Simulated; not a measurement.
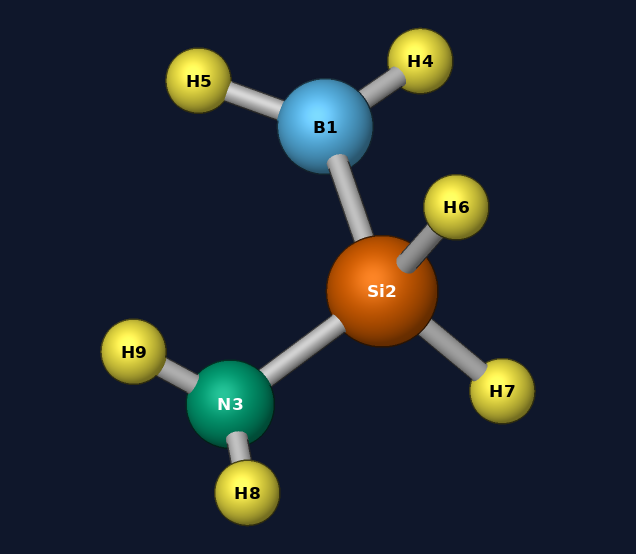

The questions are on Mulliken charges. The geometry was computed by an optimisation with PBE-D4/def2-SVP. No frequency run is at hand to confirm it as a minimum. Properties computed with RKS PBE-D4/def2-SVP.

**Which atom carries the highest charge (most positive or least negative)?**

Si2 (0.32 e).

**And the lowest?**

N3 (−0.35 e).

List the Mulliken charges.

| atom | value (e) |
| --- | --- |
| B1 | −0.11 |
| Si2 | 0.32 |
| N3 | −0.35 |
| H4 | 0.02 |
| H5 | 0.02 |
| H6 | −0.09 |
| H7 | −0.07 |
| H8 | 0.12 |
| H9 | 0.12 |

Mulliken values depend strongly on the basis set and can even reverse the polarity of a bond.

The run behind this (9 atoms in its input) took 30 s of wall time on 2 threads of Arm Neoverse V2. The host was shared, so the time is rough. The program was a development build.
